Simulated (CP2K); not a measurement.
# CHBrCl2 (SMILES ClC(Cl)Br) at GFN2-xTB

What is the energy change on altering one bond length of CHBrCl2 at GFN2-xTB? 

Program for the calculation: CP2K 2026.2.

8 further runs of the same task are left out: 5 that didn't finish, 3 set aside as unsound or not needed.

### Step 1. The structure to begin with

CHBrCl2: 5 atoms, total charge 0, spin state singlet. SMILES: `ClC(Cl)Br`. Geometry: relaxed at PBE0-D4/def2-TZVP.

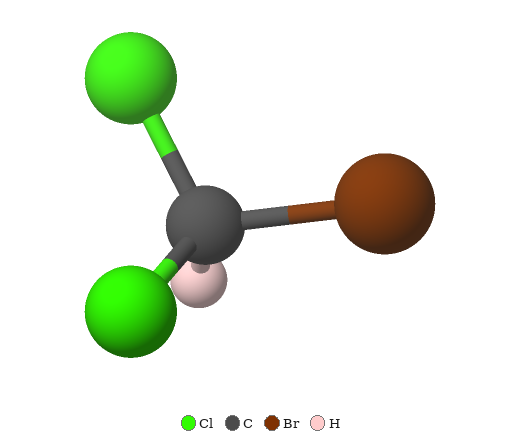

Viewed from a chosen angle; chlorine green, carbon dark grey, bromine brown, hydrogen pink.

### Step 2. A single-point energy at GFN2-xTB

qs.inp reads:

```
&GLOBAL
 PROJECT qs
 RUN_TYPE ENERGY
 PRINT_LEVEL MEDIUM
&END GLOBAL

&FORCE_EVAL
 METHOD QUICKSTEP
 &DFT
  &QS
   METHOD XTB
   EPS_DEFAULT 1.0E-10
   &XTB
    GFN_TYPE TBLITE
    &TBLITE
     METHOD GFN2
    &END TBLITE
    CHECK_ATOMIC_CHARGES F
   &END XTB
  &END QS
  &POISSON
   PERIODIC NONE
   POISSON_SOLVER ANALYTIC
  &END POISSON
  &SCF
   SCF_GUESS ATOMIC
   EPS_SCF 1.0E-07
   MAX_SCF 150
   ADDED_MOS 8
   &DIAGONALIZATION
    ALGORITHM STANDARD
   &END DIAGONALIZATION
   &MIXING
    METHOD DIRECT_P_MIXING
    ALPHA 0.4
   &END MIXING
  &END SCF
  &PRINT
   &MOMENTS
    PERIODIC F
    REFERENCE COM
    MAX_MOMENT 1
   &END MOMENTS
   &MO ON
    ENERGIES T
    OCCUPATION_NUMBERS T
    NDIGITS 6
    &EACH
     QS_SCF 0
    &END EACH
    ADD_LAST NUMERIC
   &END MO
   &HIRSHFELD OFF
   &END HIRSHFELD
  &END PRINT
 &END DFT
 &SUBSYS
  &CELL
   ABC 12.6 12.2 12.9
   PERIODIC NONE
  &END CELL
  &COORD
   Cl    -0.545310     0.154210     1.648620
   C      0.079970     0.086060     0.011540
   Cl     1.215390    -1.235370    -0.189200
   Br    -1.353490    -0.018800    -1.282480
   H      0.603440     1.013890    -0.188490
  &END COORD
  &TOPOLOGY
   &CENTER_COORDINATES
   &END CENTER_COORDINATES
  &END TOPOLOGY
 &END SUBSYS
&END FORCE_EVAL
```

Run with:

```
OMP_NUM_THREADS=1 cp2k.psmp -i qs.inp > qs.out 2>&1
```

Standard output:

```text
CP2K| version string:                                       CP2K version 2026.2
[...]
 GLOBAL| Method name                                                        CP2K
[...]
 GLOBAL| Run type                                                         ENERGY
[...]
                             - Atoms:                                          5
[...]
                             - Spherical basis functions:                     32
[...]
 Number of electrons:                                                         26
[...]
  *** SCF run converged in    19 steps ***
[...]
  Fermi energy:                                                -0.31187544648928
[...]
 TB_DIPOLE| Moment [Debye]          0.56431740       1.17048259      -0.34436671
 TB_DIPOLE| Derivative [a.u.]       0.00000000       0.00000000       0.00000000
[...]
 ENERGY| Total FORCE_EVAL ( QS ) energy [hartree]            -15.812162228573250
[...]
```

Wall time 0.24 s (1 thread of Arm Neoverse V2, shared host).

### Step 3. The distorted shape at the same level

molecule.inp reads:

```
&FORCE_EVAL
  METHOD QS
  &DFT
    # Quickstep
    &QS
      METHOD XTB
      EPS_DEFAULT 1.0E-10
      &XTB
        GFN_TYPE TBLITE
        &TBLITE
          METHOD GFN2
        &END TBLITE
        CHECK_ATOMIC_CHARGES F
      &END XTB
    &END QS
    &POISSON
      PERIODIC NONE
      POISSON_SOLVER ANALYTIC
    &END POISSON
    &SCF
      SCF_GUESS ATOMIC
      EPS_SCF 1.0E-07
      MAX_SCF 150
      ADDED_MOS 8
      &DIAGONALIZATION
        ALGORITHM STANDARD
      &END DIAGONALIZATION
      &MIXING
        METHOD DIRECT_P_MIXING
        ALPHA 0.4
      &END MIXING
    &END SCF
    # extra output
    &PRINT
      &MOMENTS
        PERIODIC F
        REFERENCE COM
        MAX_MOMENT 1
      &END MOMENTS
      &MO ON
        ENERGIES T
        OCCUPATION_NUMBERS T
        NDIGITS 6
        &EACH
          QS_SCF 0
        &END EACH
        ADD_LAST NUMERIC
      &END MO
      &HIRSHFELD OFF
      &END HIRSHFELD
    &END PRINT
  &END DFT
  # structure
  &SUBSYS
    # vacuum box
    &CELL
      ABC 12.9 12.6 12.9
      PERIODIC NONE
    &END CELL
    &COORD
      Cl    -0.885949     0.550654     1.708844
      C     -0.260669     0.482504     0.071764
      Cl     1.215390    -1.235370    -0.189200
      Br    -1.694129     0.377644    -1.222256
      H      0.262801     1.410334    -0.128266
    &END COORD
    &TOPOLOGY
      &CENTER_COORDINATES
      &END CENTER_COORDINATES
    &END TOPOLOGY
  &END SUBSYS
&END FORCE_EVAL
&GLOBAL
  PROJECT molecule
  RUN_TYPE ENERGY
  PRINT_LEVEL MEDIUM
&END GLOBAL
```

Run with:

```
OMP_NUM_THREADS=1 cp2k.psmp -i molecule.inp -o molecule.out
```

Standard output:

```text
CP2K| version string:                                       CP2K version 2026.2
[...]
 GLOBAL| Method name                                                        CP2K
[...]
 GLOBAL| Run type                                                         ENERGY
[...]
                             - Atoms:                                          5
[...]
                             - Spherical basis functions:                     32
[...]
 Number of electrons:                                                         26
[...]
  *** SCF run converged in    24 steps ***
[...]
  Fermi energy:                                                -0.39005463114603
[...]
 TB_DIPOLE| Moment [Debye]         -0.66613998       2.15527964       0.02864060
 TB_DIPOLE| Derivative [a.u.]       0.00000000       0.00000000       0.00000000
[...]
 ENERGY| Total FORCE_EVAL ( QS ) energy [hartree]            -15.771064730993734
[...]
```

Wall time 0.24 s (1 thread of Arm Neoverse V2, shared host).

### Step 4. Outcome

At GFN2-xTB:

| quantity | value |
| --- | --- |
| first shape: total energy | -15.81216 Eh |
| first shape: dipole moment (from atomic charges alone) | 1.34 D |
| first shape: HOMO energy | -12.15 eV |
| first shape: LUMO energy | -7.59 eV |
| first shape: HOMO–LUMO gap | 4.55 eV |
| first shape: dispersion energy | -10.99 kJ/mol |
| distorted shape: total energy | -15.77106 Eh |
| distorted shape: dipole moment (from atomic charges alone) | 2.26 D |
| distorted shape: HOMO energy | -11.98 eV |
| distorted shape: LUMO energy | -9.72 eV |
| distorted shape: HOMO–LUMO gap | 2.26 eV |
| distorted shape: dispersion energy | -11.04 kJ/mol |
| energy change with the C2–Cl3 bond stretched from 1.754 to 2.280 Å | 1.118 eV |

**Reading.** With the C2–Cl3 bond stretched from 1.754 to 2.280 Å the energy rises by 1.12 eV (26 kcal/mol). The first shape isn't relaxed at this level, so the change isn't measured from a minimum. The dipole (first shape) comes from point charges on the atoms alone, without atomic dipoles, so it is partial. The dipole (distorted shape) comes from point charges on the atoms alone, without atomic dipoles, so it is partial.
